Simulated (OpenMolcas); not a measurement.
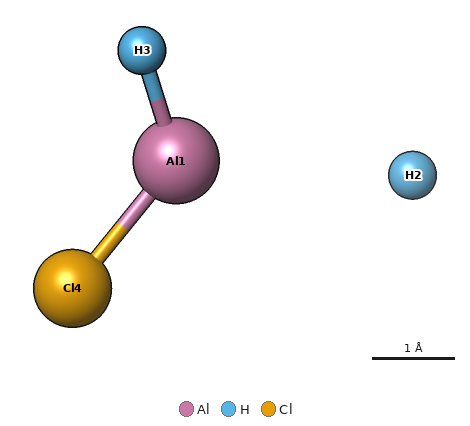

Figure 1. The input geometry (ball-and-stick view, seen at a tilt; atoms are numbered from 1 in the order of the input). Sticks mark near contacts. Bond lengths as drawn: Al–Cl 2.01 Å and Al–H 1.54 Å.

Single-point calculation of AlH$_{2}$Cl (part 1 of 2)

AlH$_{2}$Cl, computed with CISD/STO-3G, RHF (OpenMolcas 26.06).

A bond length was changed on purpose from its optimised value.

## The input
```
* AlClH2 CISD
>>> EXPORT MOLCAS_PRINT=2
&GATEWAY
BasLib
$CurrDir
Coord
4
angstrom
Al      -1.487464       0.056360      -0.017710
H        1.587020       0.109500       0.013310
H       -2.188334       1.424870      -0.035010
Cl      -2.522954      -1.670450      -0.007110
Basis
STO-3G
Group
NoSym
&SEWARD
&SCF
Thresholds
1e-10 1e-07 1e-07 1e-05
PrOrbitals
1 1
&MOTRA
Frozen
10
&GUGA
Electrons
12
Spin
1
Inactive
6
Active
0
CIAll
1
&CPF
SDCI
```

Machine: 1 thread of Arm Neoverse V1, 24 GiB of memory available, shared host.

Launched with:
```bash
export MOLCAS_MEM=1860
pymolcas test.input > test.log
```

## The program's output
```
--- Start Module: gateway ---

                                              &GATEWAY

                       available to each process: 1.9 GB of memory, 1 thread

 Basis Set     1 Label: AL.STO-3G
 Basis set is read from library:.
 basistype.tbl is not found

 Basis Set     2 Label: H.STO-3G
 Basis set is read from library:.
 basistype.tbl is not found

 Basis Set     3 Label: CL.STO-3G
 Basis set is read from library:.
 basistype.tbl is not found

++    Symmetry information:
      ---------------------

                    Character Table for C1

                             E
                    a        1  x, y, xy, Rz, z, xz, Ry, yz, Rx, I
--

++    Basis set information:
      ----------------------

      Basis set label: AL.STO-3G.........

      Electronic valence basis set:
      ------------------
      Associated Effective Charge  13.000000 au
      Associated Actual Charge     13.000000 au
      Nuclear Model: Point charge

      Shell  nPrim  nBasis  Cartesian Spherical Contaminant
         s       9       3        X
         p       6       2        X

      Basis set label: H.STO-3G.........

      Electronic valence basis set:
      ------------------
      Associated Effective Charge   1.000000 au
      Associated Actual Charge      1.000000 au
      Nuclear Model: Point charge

      Shell  nPrim  nBasis  Cartesian Spherical Contaminant
         s       3       1        X

      Basis set label: CL.STO-3G.........

      Electronic valence basis set:
      ------------------
      Associated Effective Charge  17.000000 au
      Associated Actual Charge     17.000000 au
      Nuclear Model: Point charge

      Shell  nPrim  nBasis  Cartesian Spherical Contaminant
         s       9       3        X
         p       6       2        X
--

++    Molecular structure info:
      -------------------------

                    ************************************************
                    **** Cartesian Coordinates / bohr, angstrom ****
                    ************************************************

     Center  Label                x              y              z                     x              y              z
        1      AL1             -2.810900       0.106505      -0.033467             -1.487464       0.056360      -0.017710
        2      H2               2.999033       0.206925       0.025152              1.587020       0.109500       0.013310
        3      H3              -4.135352       2.692614      -0.066159             -2.188334       1.424870      -0.035010
        4      CL4             -4.767692      -3.156693      -0.013436             -2.522954      -1.670450      -0.007110

                    ***************************************
                    *    InterNuclear Distances / bohr    *
                    ***************************************

               1 AL1           2 H2            3 H3            4 CL4
    1 AL1      0.000000
    2 H2       5.811096        0.000000
    3 H3       2.905719        7.555557        0.000000
    4 CL4      3.804983        8.463890        5.883624        0.000000

                    *******************************************
                    *    InterNuclear Distances / angstrom    *
                    *******************************************

               1 AL1           2 H2            3 H3            4 CL4
    1 AL1      0.000000
    2 H2       3.075100        0.000000
    3 H3       1.537640        3.998228        0.000000
    4 CL4      2.013511        4.478898        3.113480        0.000000
--

            Nuclear Potential Energy             69.82302072 au

--- Stop Module: gateway /rc=_RC_ALL_IS_WELL_ ---

--- Start Module: seward ---

                                              &SEWARD

                       available to each process: 1.9 GB of memory, 1 thread

               SEWARD will generate:
                  Multipole Moment integrals up to order  2
                  Kinetic Energy integrals
                  Nuclear Attraction integrals (point charge)
                  One-Electron Hamiltonian integrals
                  Velocity integrals
                  Orbital angular momentum around ( -3.8100  -1.6351  -0.0221 )
                  Velocity quadrupole around ( -3.8100  -1.6351  -0.0221 )
                  Two-Electron Repulsion integrals

                   Integrals are discarded if absolute value <: 1.00E-14
                   Integral cutoff threshold is set to       <: 1.00E-16

            Nuclear Potential Energy             69.82302072 au

      Basis set specifications :
      Symmetry species         a
      Basis functions           20

--- Stop Module: seward /rc=_RC_ALL_IS_WELL_ ---

--- Start Module: scf ---

                                                &SCF

                       available to each process: 1.9 GB of memory, 1 thread

++    Input section:
      --------------

      Header of the integral files:

      Cartesian coordinates in angstrom:
      -----------------------------------------------------
      No.  Label        X            Y            Z
      -----------------------------------------------------
       1   AL1       -1.48746400   0.05636000  -0.01771000
       2   H2         1.58702000   0.10950000   0.01331000
       3   H3        -2.18833400   1.42487000  -0.03501000
       4   CL4       -2.52295400  -1.67045000  -0.00711000
      -----------------------------------------------------
      Nuclear repulsion energy =   69.82302072
--

++    Orbital specifications:
      -----------------------

      Symmetry species               1
                                     a
      Frozen orbitals                0
      Occupied orbitals             16
      Secondary orbitals             4
      Deleted orbitals               0
      Total number of orbitals      20
      Number of basis functions     20
--

      Molecular charge                           0.000

++    Optimization specifications:
      ----------------------------

      SCF Algorithm: Conventional
      Minimized density differences are used
      Number of density matrices in core                 5
      Maximum number of NDDO SCF iterations            400
      Maximum number of HF SCF iterations              400
      Threshold for SCF energy change             1.00E-10
      Threshold for density matrix                1.00E-07
      Threshold for Fock matrix                   1.00E-07
      Threshold for linear dependence             1.00E-09
      Threshold at which DIIS is turned on        1.50E-01
      Maximum depth in the DIIS procedure                5
      Maximum depth in the BFGS Hessian update          30
      Threshold at which QNR/C2DIIS is turned on  7.50E-02
      Threshold for Norm(delta) (QNR/C2DIIS)      1.00E-05
      All orbitals punched on: SCFORB
--

      Input vectors read from INPORB
      Orbital file label: *Guess orbitals

++ Convergence information
                                   SCF        iterations: Energy and convergence statistics

Iter     Tot. SCF        One-elec.       Two-elec.     Energy      Max Dij or  Max Fij      DNorm      TNorm      AccCon     Time
         Energy          Energy          Energy        Change      Delta Norm                                                in Sec.
   1  -694.285122067 -1100.531289206   336.423146419   0.00E+00    7.90E-01*   1.19E-01*    8.83E+00   9.83E+01   None         0.
   2  -694.278870501 -1110.934148160   346.832256939   6.25E-03*   9.95E-02*   8.58E-02*    3.97E+00   9.97E+01   EDIIS        0.
   3  -694.521686757 -1103.292028376   338.947320899  -2.43E-01*   9.39E-03*   2.61E-02*    1.36E+00   9.86E+01   c2DIIS       0.
   4  -694.535990343 -1104.500563506   340.141552443  -1.43E-02*   3.54E-02*   9.13E-03*    1.23E-01   9.88E+01   QNRc2DIIS    0.
   5  -694.536177538 -1104.925582130   340.566383872  -1.87E-04*   1.51E-02*   6.99E-03*    1.52E-02   9.88E+01   QNRc2DIIS    0.
   6  -694.536406157 -1104.746052275   340.386625398  -2.29E-04*   9.44E-04*   3.09E-04*    7.47E-03   9.88E+01   QNRc2DIIS    0.
   7  -694.536407118 -1104.748934813   340.389506975  -9.61E-07*   1.49E-04*   3.73E-05*    9.05E-04   9.88E+01   QNRc2DIIS    0.
   8  -694.536407137 -1104.748005538   340.388577680  -1.96E-08*   1.51E-05*   3.86E-06*    1.88E-04   9.88E+01   QNRc2DIIS    0.
   9  -694.536407138 -1104.748022503   340.388594645  -2.55E-10*   3.21E-06    7.28E-07*    2.37E-05   9.88E+01   QNRc2DIIS    0.
  10  -694.536407138 -1104.748023498   340.388595640  -7.73E-12    6.58E-07    1.36E-07*    5.92E-05   9.88E+01   QNRc2DIIS    0.
  11  -694.536407138 -1104.748021554   340.388593697   7.96E-13*   1.12E-07    2.74E-08     2.58E-03   9.88E+01   QNRc2DIIS    0.
  12  -694.536407138 -1104.748021500   340.388593642  -4.55E-13    1.72E-08    4.36E-09     2.39E-03   9.88E+01   QNRc2DIIS    0.

       Convergence after  12 Iterations
--

 *****************************************************************************************************************************
 *                                             SCF/KS-DFT Program, Final results                                             *
 *                                                       Final Results                                                       *
 *****************************************************************************************************************************

::    Total SCF energy                               -694.5364071376
      One-electron energy                           -1104.7480214996
      Two-electron energy                             340.3885936418
      Nuclear repulsion energy                         69.8230207202
      Kinetic energy (interpolated)                   683.8206642506
      Virial theorem                                    1.0156703993
      Total spin, S(S+1)                                0.0000000000
      Total spin, S                                     0.0000000000
      Max non-diagonal density matrix element           0.0000000219
      Max non-diagonal Fock matrix element              0.0000000019

      All orbitals with orbital energies smaller than  E(LUMO)+0.5 are printed

++    Molecular orbitals:
      -------------------

      Title: SCF orbitals

      Molecular orbitals for symmetry species 1: a

          Orbital            1         2         3         4         5         6         7         8         9        10
          Energy         -103.6275  -57.8912  -10.3233   -7.7665   -7.7621   -7.7618   -4.8185   -3.0449   -3.0430   -3.0429
          Occ. No.          2.0000    2.0000    2.0000    2.0000    2.0000    2.0000    2.0000    2.0000    2.0000    2.0000

          Orbital           11        12        13        14        15        16        17        18        19        20
          Energy           -1.0023   -0.5256   -0.4277   -0.4039   -0.3968   -0.1475    0.1193    0.2658    0.4593    0.6172
          Occ. No.          2.0000    2.0000    2.0000    2.0000    2.0000    2.0000    0.0000    0.0000    0.0000    0.0000

--

++    Molecular charges:
      ------------------

      Mulliken charges per centre and basis function type
      ---------------------------------------------------

                AL1     H2      H3      CL4
      1s       5.0892  1.2795  1.2160  5.9888
      2px      2.4282  0.0000  0.0000  3.8412
      2pz      2.0656  0.0000  0.0000  3.9345
      2py      2.4553  0.0000  0.0000  3.7018
      Total   12.0382  1.2795  1.2160 17.4663

      N-E      0.9618 -0.2795 -0.2160 -0.4663

      Total electronic charge=   32.000000

      Total            charge=   -0.000000
--

++    Molecular properties:
      ---------------------

      Charge (e):
                      =   -0.0000
      Dipole Moment (debye):
      Origin of the operator (angstrom)=   -2.0161   -0.8653   -0.0117
                   X= -1.3167E+00               Y=  1.9523E+00               Z= -4.6703E-02           Total=  2.3553E+00
      Quadrupole Moment (debye*angstrom):
      Origin of the operator (angstrom)=   -2.0161   -0.8653   -0.0117
                  XX= -3.7389E+01              XY= -3.4102E+00              XZ= -1.3401E-01              YY= -2.6409E+01
                  YZ=  2.2875E-02              ZZ= -1.9953E+01
      In traceless form (debye*angstrom)
                  XX= -1.4208E+01              XY= -5.1152E+00              XZ= -2.0102E-01              YY=  2.2621E+00
                  YZ=  3.4312E-02              ZZ=  1.1946E+01
--

--- Stop Module: scf /rc=_RC_ALL_IS_WELL_ ---

--- Start Module: motra ---

                                               &MOTRA

                       available to each process: 1.9 GB of memory, 1 thread

      *** WARNING: Default frozen orbitals is overwritten by user input.
      *** Default values:   7

      Header of the integral files:

      Header of MO coefficients source file:
      * SCF orbitals

      Cartesian coordinates in angstrom:
      -----------------------------------------------------
      No.  Label        X            Y            Z
      -----------------------------------------------------
       1   AL1       -1.48746400   0.05636000  -0.01771000
       2   H2         1.58702000   0.10950000   0.01331000
       3   H3        -2.18833400   1.42487000  -0.03501000
       4   CL4       -2.52295400  -1.67045000  -0.00711000
      -----------------------------------------------------
      Nuclear repulsion energy =   69.82302072

      Orbital specifications:
      -----------------------

      Symmetry species:              1
      Number of basis functions:    20
      Frozen orbitals:              10
      Deleted orbitals:              0
      Number of orbitals used:      10

       SYMMETRY  BASIS FUNCTIONS       ORBITALS      INTEGRALS   CPU(SEC)  I/O(SEC)
        1 1 1 1   20  20  20  20    10  10  10  10        1540       0.00      0.00

       TOTAL CPU TIME(SEC)    0.00TOTAL I/O TIME(SEC)    0.00

--- Stop Module: motra /rc=_RC_ALL_IS_WELL_ ---

--- Start Module: guga ---

                                               &GUGA

                       available to each process: 1.9 GB of memory, 1 thread
```

The OpenMolcas run behind this (4 atoms in its input) needed 1.8 s of wall time on one thread of Arm Neoverse V1. The machine was shared with other jobs.
